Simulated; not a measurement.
# Run report: C2H10Si2, geometry relaxation

System: C2H10Si2.
Method: RKS r2SCAN-D4/6-31G*.

The input holds or restrains some coordinates. It belongs to a series of runs on one base structure; here: pulled along the bonds that form and break, towards end A. Figures and captions count atoms from 1; the log counts them from 0 in places.

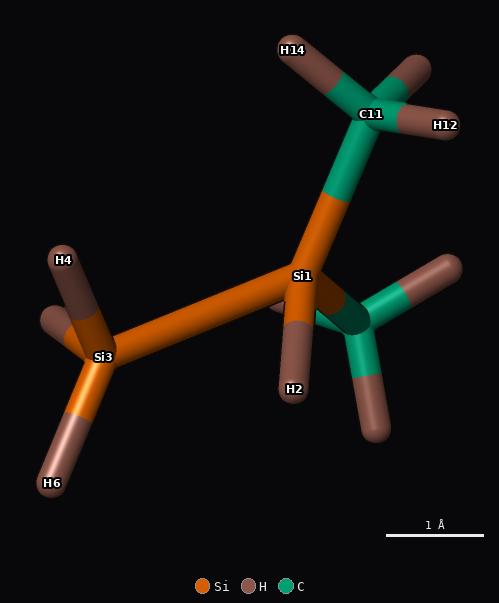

*The structure as given in the input (stick view, seen at a tilt; atoms are numbered from 1 in the order of the input).*

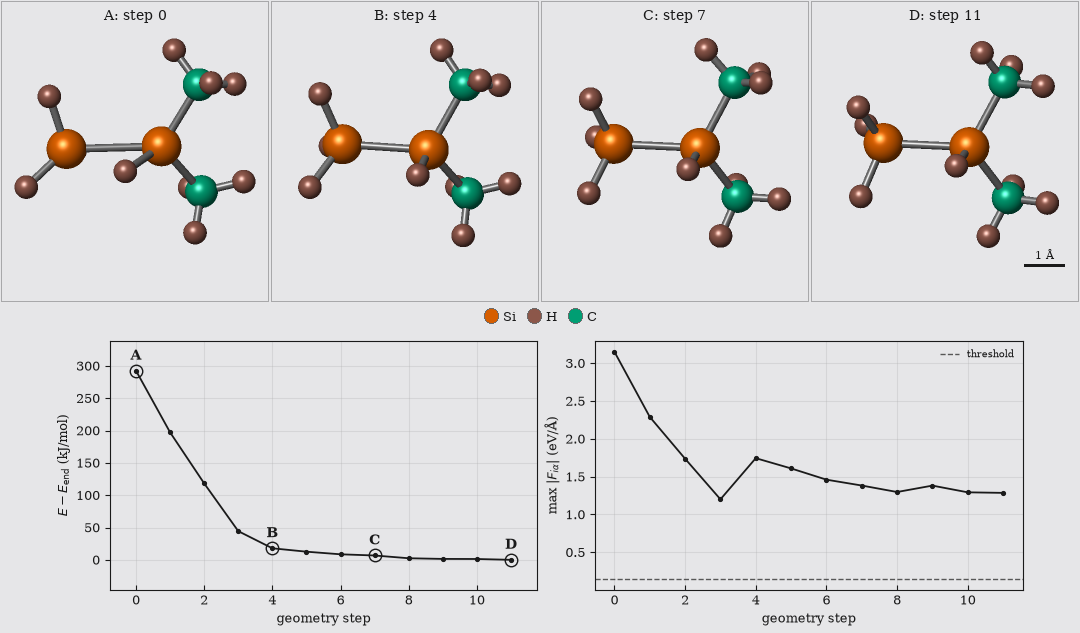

*Frames of the restrained relaxation (ball-and-stick view, seen at a tilt) above the curves, on which the letters mark them (the first geometry is step 0 here and step 1 in the log).*

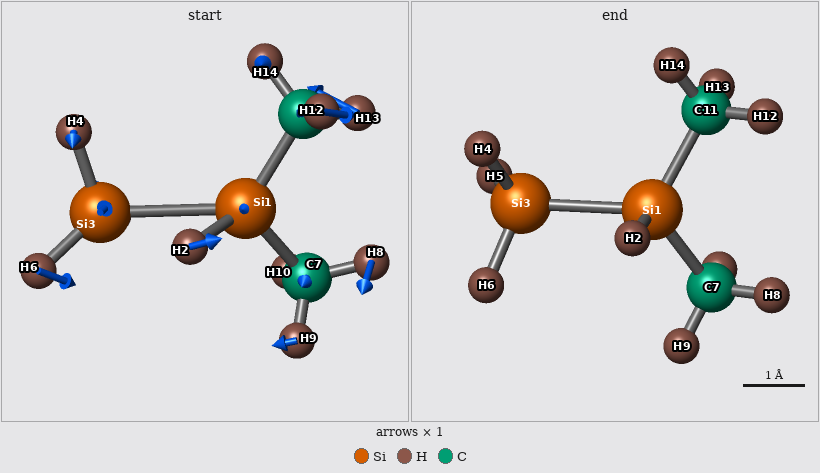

*Before (left) and after (right) the restrained relaxation, at one scale (ball-and-stick view, seen at a tilt). The blue arrows give the displacements, at true length.*

The atom that moves furthest after the best rigid fit is H13 (1.06 Å). Largest moves by element: H 1.06 Å, Si 0.44 Å, C 0.31 Å. Among the contacts that change: Si1–H2 1.660 → 1.470 Å, Si1–Si3 2.420 → 2.244 Å, Si3–H4 1.460 → 1.495 Å, Si1–C11 1.869 → 1.887 Å. Among the angles that change: Si1–Si3–H5 80.8° → 120.1°, H2–Si1–Si3 55.0° → 90.0°, Si1–Si3–H6 136.4° → 107.6°. After 11 geometry steps the energy has fallen by 292.4 kJ/mol. The largest force component goes from 3.1 to 1.3 eV/Å. (Atoms are counted from 1 in the order of the input.)

The input that produced these results follows, with the program's output.

The input:
```yaml
crystal:
  periodic: [false, false, false]
  atoms:
    - { symbol: Si, position_ang: [0.0, 0.0, 0.0] }
    - { symbol: H, position_ang: [0.6135, 0.0, 1.5424] }
    - { symbol: Si, position_ang: [2.355, 0.0, 0.5572] }
    - { symbol: H, position_ang: [2.8123, -1.3762, 0.3886] }
    - { symbol: H, position_ang: [2.4188, 0.6939, -0.7257] }
    - { symbol: H, position_ang: [3.2126, 0.6823, 1.522] }
    - { symbol: C, position_ang: [-0.8808, 1.5259, -0.6227] }
    - { symbol: H, position_ang: [-1.9334, 1.2723, -0.8671] }
    - { symbol: H, position_ang: [-0.8624, 2.3106, 0.1622] }
    - { symbol: H, position_ang: [-0.3704, 1.9025, -1.5336] }
    - { symbol: C, position_ang: [-0.8808, -1.5259, -0.6227] }
    - { symbol: H, position_ang: [-1.3804, -2.0377, 0.2261] }
    - { symbol: H, position_ang: [-1.6409, -1.2332, -1.3768] }
    - { symbol: H, position_ang: [-0.1449, -2.2146, -1.0879] }
basis:
  gaussian: { orbitals: "6-31G*" }
hamiltonian:
  xc: r2scan
  dispersion: d4
relax:
  f_tol: 0.15
  max_steps: 25
  restrain:
    - { distance: [1, 2], at: 2.66, k: 30.0 }
    - { distance: [0, 1], at: 1.46, k: 30.0 }
    - { distance: [0, 2], at: 2.22, k: 30.0 }
```

Run as:
```bash
dft run input.yaml --threads 2 --pin off --max-ram 3072MiB --backend cpu --events-out ev --progress --plain --runs-dir out
```

Log:
```
The last accepted step is kept in [file] (removed where the run ends without a failure and the disk answers)
Engine: dft, x86_64-unknown-linux-gnu
Functional definition: r2SCAN
  parameter k0 = 0.174
  parameter k1 = 0.065
  parameter a1 = 4.9479
  exchange = r2scan_x(k0 = k0, k1 = k1, a1 = a1)
  correlation = r2scan_c
1194 factors; their error is unknown
mean field evaluation 1: about -17977.7941 eV, gradient 5.7e1 eV
mean field evaluation 2: about -17970.4315 eV, gradient 7.3e1 eV
mean field evaluation 4: about -17985.5681 eV, gradient 4.0e0 eV
mean field evaluation 8: about -17985.6330 eV, gradient 5.7e-2 eV
mean field evaluation 16: about -17985.5301 eV, gradient 1.1e-4 eV
mean field -17985.53009645 eV, -660.9560400144 hartree, gradient 2.0e-5 eV, S^2 0.000000; 0 other end points of the search recorded, 0 dependent functions left out
the calculation of the forces begins
reference -17985.53010753 eV, -660.9560404216 hartree; 25, 25 occupied and 63, 63 virtual orbitals, 1194 factors
relax step   1: F+E_penalty+E_count = -17985.60412002 eV  Δ(F+E_penalty+E_count) = +0.000e0 eV  max|allowed force component| = 3.150e0 eV/Å  E_restraint = 7.71670291 eV  max|allowed force component, restraints' pulls added| = 2.216e1 eV/Å  Δτ_max = 0.0000 Å  (28 SCF iters, accepted)
  distance H 1 - Si 2 = 2.0009 Å
  distance Si 0 - H 1 = 1.6599 Å
  distance Si 0 - Si 2 = 2.4200 Å
these checks for a lower state are left out or cut short: starts, cluster_reference, orbital_swaps, neighbouring_geometries, increment
1194 factors; their error is unknown
mean field -17986.51858447 eV, -660.9923662792 hartree, gradient 1.1e-5 eV, S^2 0.000000; 0 other end points of the search recorded, 0 dependent functions left out
[... from here on the field's lines of each further geometry are left out, up to the last ...]
relax step   2: F+E_penalty+E_count = -17986.59222135 eV  Δ(F+E_penalty+E_count) = -9.881e-1 eV  max|allowed force component| = 2.289e0 eV/Å  E_restraint = 2.58459698 eV  max|allowed force component, restraints' pulls added| = 1.258e1 eV/Å  Δτ_max = 0.1949 Å  (27 SCF iters, accepted)
relax step   3: F+E_penalty+E_count = -17987.41020608 eV  Δ(F+E_penalty+E_count) = -8.180e-1 eV  max|allowed force component| = 1.736e0 eV/Å  E_restraint = 0.43140320 eV  max|allowed force component, restraints' pulls added| = 4.861e0 eV/Å  Δτ_max = 0.1948 Å  (27 SCF iters, accepted)
relax step   4: F+E_penalty+E_count = -17988.17544481 eV  Δ(F+E_penalty+E_count) = -7.652e-1 eV  max|allowed force component| = 1.200e0 eV/Å  E_restraint = 0.04249707 eV  max|allowed force component, restraints' pulls added| = 1.200e0 eV/Å  Δτ_max = 0.1948 Å  (26 SCF iters, accepted)
relax step   5: F+E_penalty+E_count = -17988.44990740 eV  Δ(F+E_penalty+E_count) = -2.745e-1 eV  max|allowed force component| = 1.744e0 eV/Å  E_restraint = 0.02092088 eV  max|allowed force component, restraints' pulls added| = 3.213e-1 eV/Å  Δτ_max = 0.1955 Å  (26 SCF iters, accepted)
relax step   6: F+E_penalty+E_count = -17988.50443056 eV  Δ(F+E_penalty+E_count) = -5.452e-2 eV  max|allowed force component| = 1.609e0 eV/Å  E_restraint = 0.02278162 eV  max|allowed force component, restraints' pulls added| = 2.511e-1 eV/Å  Δτ_max = 0.1568 Å  (26 SCF iters, accepted)
relax step   7: F+E_penalty+E_count = -17988.54628715 eV  Δ(F+E_penalty+E_count) = -4.186e-2 eV  max|allowed force component| = 1.460e0 eV/Å  E_restraint = 0.02150579 eV  max|allowed force component, restraints' pulls added| = 1.162e-1 eV/Å  Δτ_max = 0.1998 Å  (25 SCF iters, accepted)
relax step   8: F+E_penalty+E_count = -17988.56535854 eV  Δ(F+E_penalty+E_count) = -1.907e-2 eV  max|allowed force component| = 1.382e0 eV/Å  E_restraint = 0.02070060 eV  max|allowed force component, restraints' pulls added| = 4.784e-1 eV/Å  Δτ_max = 0.1977 Å  (25 SCF iters, accepted)
relax step   9: F+E_penalty+E_count = -17988.60963207 eV  Δ(F+E_penalty+E_count) = -4.427e-2 eV  max|allowed force component| = 1.297e0 eV/Å  E_restraint = 0.01796509 eV  max|allowed force component, restraints' pulls added| = 6.512e-2 eV/Å  Δτ_max = 0.2000 Å  (26 SCF iters, accepted)
relax step  10: F+E_penalty+E_count = -17988.62022770 eV  Δ(F+E_penalty+E_count) = -1.060e-2 eV  max|allowed force component| = 1.381e0 eV/Å  E_restraint = 0.01828786 eV  max|allowed force component, restraints' pulls added| = 3.683e-1 eV/Å  Δτ_max = 0.1916 Å  (25 SCF iters, accepted)
relax step  11: F+E_penalty+E_count = -17988.62150707 eV  Δ(F+E_penalty+E_count) = -1.279e-3 eV  max|allowed force component| = 1.293e0 eV/Å  E_restraint = 0.01765551 eV  max|allowed force component, restraints' pulls added| = 3.829e-1 eV/Å  Δτ_max = 0.1548 Å  (26 SCF iters, accepted)
the calculation of the forces begins
reference -17988.56016532 eV, -661.0673929915 hartree; 25, 25 occupied and 63, 63 virtual orbitals, 1194 factors
relax step  12: F+E_penalty+E_count = -17988.63488527 eV  Δ(F+E_penalty+E_count) = -1.338e-2 eV  max|allowed force component| = 1.285e0 eV/Å  E_restraint = 0.01773784 eV  max|allowed force component, restraints' pulls added| = 2.074e-2 eV/Å  Δτ_max = 0.0511 Å  (26 SCF iters, accepted)
  distance H 1 - Si 2 = 2.6824 Å
  distance Si 0 - H 1 = 1.4696 Å
  distance Si 0 - Si 2 = 2.2443 Å
1194 factors; their error is unknown
mean field evaluation 96: about -17988.6643 eV, gradient 2.5e-1 eV
mean field -17988.56015487 eV, -661.0673926075 hartree, gradient 2.4e-5 eV, S^2 0.000000; 1 other end points of the search recorded, 0 dependent functions left out
the calculation of the forces begins
reference -17988.56016532 eV, -661.0673929915 hartree; 25, 25 occupied and 63, 63 virtual orbitals, 1194 factors
Total energy: -17988.63489572 eV, -661.0701392830 hartree
Atom 0 at     0.025559    -0.052684     0.154372 Å, force    -0.756641     0.007390    -0.270930 eV/Å
Atom 1 at     0.065459    -0.242592     1.611060 Å, force    -0.539627    -0.109874     0.653225 eV/Å
Atom 2 at     2.266868     0.053196     0.107252 Å, force     1.285200     0.101555    -0.387785 eV/Å
Atom 3 at     2.787972    -1.216245     0.701653 Å, force     0.002136     0.003393    -0.004771 eV/Å
Atom 4 at     2.980437     0.256752    -1.192074 Å, force     0.000324    -0.002395     0.002626 eV/Å
Atom 5 at     2.686735     1.163349     1.016395 Å, force    -0.001899     0.002218     0.000048 eV/Å
Atom 6 at    -0.873052     1.543885    -0.298255 Å, force     0.004573    -0.003352     0.002115 eV/Å
Atom 7 at    -1.941742     1.474995    -0.059142 Å, force     0.003489    -0.002182     0.002348 eV/Å
Atom 8 at    -0.459511     2.401516     0.245132 Å, force    -0.000834    -0.003825     0.002528 eV/Å
Atom 9 at    -0.782810     1.751655    -1.371542 Å, force    -0.003744    -0.000003    -0.002224 eV/Å
Atom 10 at    -0.738635    -1.550245    -0.702517 Å, force     0.005151    -0.002785    -0.005308 eV/Å
Atom 11 at    -1.793021    -1.667305    -0.421951 Å, force     0.004711     0.006130    -0.000786 eV/Å
Atom 12 at    -0.692691    -1.441681    -1.793291 Å, force     0.001948    -0.001185     0.003841 eV/Å
Atom 13 at    -0.213367    -2.474695    -0.435093 Å, force    -0.004786     0.004914     0.005072 eV/Å
Dipole moment:    -0.312623     0.006787    -0.155696 e Å
```

Trajectory as extended XYZ (Å, eV, eV/Å), 8 of the 12 frames kept, from step=1 to step=12:
```
14
Properties=species:S:1:pos:R:3:forces:R:3 step=1 energy=-17985.60412
Si    0.0000    0.0000    0.0000    1.5184  -0.2431   2.3330
H     0.6135    0.0000    1.5424   -2.7334   0.1015   0.0259
Si    2.3550    0.0000    0.5572   -0.7826  -0.1525  -3.1498
H     2.8123   -1.3762    0.3886    0.2804  -0.5412   0.0235
H     2.4188    0.6939   -0.7257    1.8120   0.6388  -0.6302
H     3.2126    0.6823    1.5220   -0.4151   0.3567   0.8327
C    -0.8808    1.5259   -0.6227    0.2663   0.8085   0.2455
H    -1.9334    1.2723   -0.8671    0.4727   0.1323   0.1792
H    -0.8624    2.3106    0.1622   -0.1457  -0.1231  -0.5416
H    -0.3704    1.9025   -1.5336   -0.3247   0.0128   0.3397
C    -0.8808   -1.5259   -0.6227    0.1507  -1.0291   0.4122
H    -1.3804   -2.0377    0.2261    0.0753  -0.0166  -0.5796
H    -1.6409   -1.2332   -1.3768    0.3853  -0.0637   0.3651
H    -0.1449   -2.2146   -1.0879   -0.5595   0.1188   0.1444
14
Properties=species:S:1:pos:R:3:forces:R:3 step=3 energy=-17987.41021
Si    0.1158   -0.0050    0.1399   -1.1754  -0.0228   0.5433
H     0.2386    0.0008    1.6487   -1.5765  -0.0175   0.1866
Si    2.4297   -0.0023    0.3675   -0.3864  -0.0806   0.4352
H     2.8355   -1.4064    0.3738    0.4274  -0.4784  -0.2998
H     2.5189    0.7440   -0.8230    1.5784   0.8474  -1.7364
H     3.1679    0.6771    1.5130   -0.6755  -0.1133  -0.3336
C    -0.8496    1.5160   -0.6010    0.4733  -0.0734   0.3451
H    -1.9024    1.2668   -0.8545    0.5382  -0.1282   0.2599
H    -0.8642    2.3174    0.1493   -0.0239   0.1434  -0.1940
H    -0.3748    1.9007   -1.5209   -0.0451  -0.0646   0.2393
C    -0.8521   -1.5204   -0.6032    0.4639   0.0251   0.2562
H    -1.3747   -2.0404    0.2135    0.0987  -0.0657  -0.1603
H    -1.6140   -1.2270   -1.3565    0.4800   0.1440   0.3901
H    -0.1565   -2.2214   -1.0845   -0.1771  -0.1156   0.0684
14
Properties=species:S:1:pos:R:3:forces:R:3 step=4 energy=-17988.17545
Si    0.0781   -0.0058    0.2014   -1.2000   0.0647  -0.2748
H     0.0755   -0.0051    1.6840   -1.0759  -0.0432   0.4422
Si    2.3437    0.0033    0.3039    0.9380   0.1973  -0.2410
H     2.8512   -1.3969    0.3321    0.1066  -0.0717  -0.2454
H     2.6917    0.7602   -0.9114    0.7592   0.0013  -0.4112
H     3.0666    0.6663    1.4667   -0.5899  -0.0639  -0.2747
C    -0.8182    1.5240   -0.5698    0.1660  -0.2266   0.2723
H    -1.8573    1.2471   -0.8239    0.2505  -0.0042   0.1770
H    -0.8592    2.3520    0.1457    0.0271   0.1098  -0.0615
H    -0.3541    1.8884   -1.4987    0.0882  -0.1076   0.1661
C    -0.8203   -1.5312   -0.5791    0.1947   0.2207   0.2250
H    -1.3662   -2.0612    0.2114    0.0444  -0.0978  -0.0603
H    -1.5647   -1.2011   -1.3255    0.2643   0.0525   0.2103
H    -0.1487   -2.2402   -1.0749    0.0267  -0.0313   0.0762
14
Properties=species:S:1:pos:R:3:forces:R:3 step=6 energy=-17988.50443
Si    0.0016   -0.0043    0.2010   -0.6880  -0.0009  -0.3180
H    -0.0138   -0.0342    1.6669   -0.7157  -0.0553   0.6722
Si    2.2440    0.0230    0.2034    1.6085   0.1617  -0.5655
H     2.7835   -1.3739    0.2468   -0.0265   0.0153   0.0606
H     2.9046    0.6838   -0.9815   -0.0508  -0.0964   0.1519
H     2.7518    0.7261    1.4271   -0.0735  -0.0295  -0.0964
C    -0.8006    1.5573   -0.5066   -0.2075   0.0941   0.0622
H    -1.8833    1.3844   -0.6510    0.2511   0.1147   0.0477
H    -0.6796    2.4333    0.1537    0.0097  -0.2143  -0.1635
H    -0.3647    1.8040   -1.4875   -0.0905  -0.0303   0.1359
C    -0.7751   -1.5630   -0.5566   -0.0419   0.0562  -0.0624
H    -1.3557   -2.1153    0.1918    0.0072  -0.0008  -0.0202
H    -1.4624   -1.2717   -1.3639    0.0521  -0.0631   0.0428
H    -0.0320   -2.2496   -0.9816   -0.0343   0.0485   0.0527
14
Properties=species:S:1:pos:R:3:forces:R:3 step=7 energy=-17988.54629
Si    0.0003   -0.0166    0.1691   -0.7488  -0.0182  -0.2210
H    -0.0163   -0.0937    1.6337   -0.6356  -0.0678   0.6812
Si    2.2432    0.0369    0.1818    1.4599   0.0758  -0.4772
H     2.7791   -1.3524    0.3523   -0.0338   0.0369   0.0390
H     2.9204    0.6064   -1.0294    0.0182  -0.0374   0.0412
H     2.7161    0.8322    1.3576   -0.0466   0.0027  -0.0451
C    -0.8140    1.5675   -0.4611   -0.0744   0.0580  -0.0015
H    -1.9103    1.4717   -0.4864    0.1162   0.0090   0.0150
H    -0.5661    2.4314    0.1717    0.0076  -0.0895  -0.0583
H    -0.4697    1.7887   -1.4816   -0.0676  -0.0070   0.0683
C    -0.7667   -1.5741   -0.5927   -0.0261  -0.0445  -0.0569
H    -1.4617   -2.0516    0.1110    0.0223   0.0570  -0.0480
H    -1.3308   -1.3282   -1.5032    0.0629  -0.0155   0.0420
H    -0.0054   -2.3182   -0.8607   -0.0540   0.0405   0.0212
14
Properties=species:S:1:pos:R:3:forces:R:3 step=9 energy=-17988.60963
Si    0.0165   -0.0417    0.1557   -0.7412   0.0025  -0.3183
H     0.0370   -0.1843    1.6178   -0.5505  -0.1084   0.6503
Si    2.2599    0.0492    0.1358    1.2966   0.0762  -0.3713
H     2.7734   -1.2812    0.5914   -0.0036   0.0272   0.0057
H     2.9837    0.3890   -1.1297   -0.0028  -0.0152   0.0097
H     2.6759    1.0523    1.1638    0.0024   0.0043  -0.0222
C    -0.8465    1.5561   -0.3680    0.0046  -0.0200   0.0086
H    -1.9332    1.4897   -0.2289    0.0162  -0.0038   0.0031
H    -0.4831    2.4136    0.2116    0.0000  -0.0266  -0.0049
H    -0.6540    1.7643   -1.4285   -0.0284  -0.0059   0.0221
C    -0.7542   -1.5658   -0.6614   -0.0039   0.0191  -0.0087
H    -1.6713   -1.8639   -0.1348    0.0323   0.0245  -0.0651
H    -1.0176   -1.3544   -1.7071    0.0274  -0.0186   0.0591
H    -0.0683   -2.4230   -0.6557   -0.0491   0.0449   0.0319
14
Properties=species:S:1:pos:R:3:forces:R:3 step=10 energy=-17988.62023
Si    0.0286   -0.0496    0.1522   -0.8085   0.0063  -0.2418
H     0.0559   -0.2276    1.6111   -0.5232  -0.0948   0.6454
Si    2.2706    0.0495    0.1224    1.3814   0.1035  -0.3738
H     2.7855   -1.2398    0.6935   -0.0324   0.0971  -0.0308
H     2.9983    0.2778   -1.1717   -0.0473  -0.0128   0.0944
H     2.6818    1.1456    1.0625   -0.0209  -0.0841  -0.0754
C    -0.8637    1.5434   -0.3270    0.0125   0.0123  -0.0156
H    -1.9431    1.4671   -0.1381    0.0469  -0.0038  -0.0006
H    -0.4792    2.4000    0.2397   -0.0126  -0.0073  -0.0115
H    -0.7228    1.7565   -1.3953   -0.0241   0.0002   0.0440
C    -0.7498   -1.5500   -0.6877   -0.1495  -0.1787  -0.1590
H    -1.7564   -1.7576   -0.2697    0.3683   0.0655  -0.1824
H    -0.8616   -1.3626   -1.7746    0.0336  -0.1243   0.3566
H    -0.1256   -2.4527   -0.5553   -0.2242   0.2209  -0.0493
14
Properties=species:S:1:pos:R:3:forces:R:3 step=12 energy=-17988.63488
Si    0.0256   -0.0527    0.1544   -0.7566   0.0074  -0.2709
H     0.0655   -0.2426    1.6111   -0.5396  -0.1099   0.6532
Si    2.2669    0.0532    0.1073    1.2852   0.1016  -0.3878
H     2.7880   -1.2162    0.7017    0.0021   0.0034  -0.0048
H     2.9804    0.2568   -1.1921    0.0003  -0.0024   0.0026
H     2.6867    1.1633    1.0164   -0.0019   0.0022   0.0000
C    -0.8731    1.5439   -0.2983    0.0046  -0.0034   0.0021
H    -1.9417    1.4750   -0.0591    0.0035  -0.0022   0.0023
H    -0.4595    2.4015    0.2451   -0.0008  -0.0038   0.0025
H    -0.7828    1.7517   -1.3715   -0.0037   0.0000  -0.0022
C    -0.7386   -1.5502   -0.7025    0.0052  -0.0028  -0.0053
H    -1.7930   -1.6673   -0.4220    0.0047   0.0061  -0.0008
H    -0.6927   -1.4417   -1.7933    0.0019  -0.0012   0.0038
H    -0.2134   -2.4747   -0.4351   -0.0048   0.0049   0.0051
```

Summary:

| quantity | value |
| --- | --- |
| outcome | converged under the restraints of the input |
| total energy | −17988.6349 eV |
| mean-field energy | −17988.5602 eV |
| largest force (length of the vector) at the end, held atoms and coordinates included | 1.346 eV/Å |
| hardware | 2 threads of AMD EPYC (Zen 3), 24 GiB of memory available, shared host |
| wall time | 33 s (CPU time 63 s) |
| peak memory | 0.18 GiB |
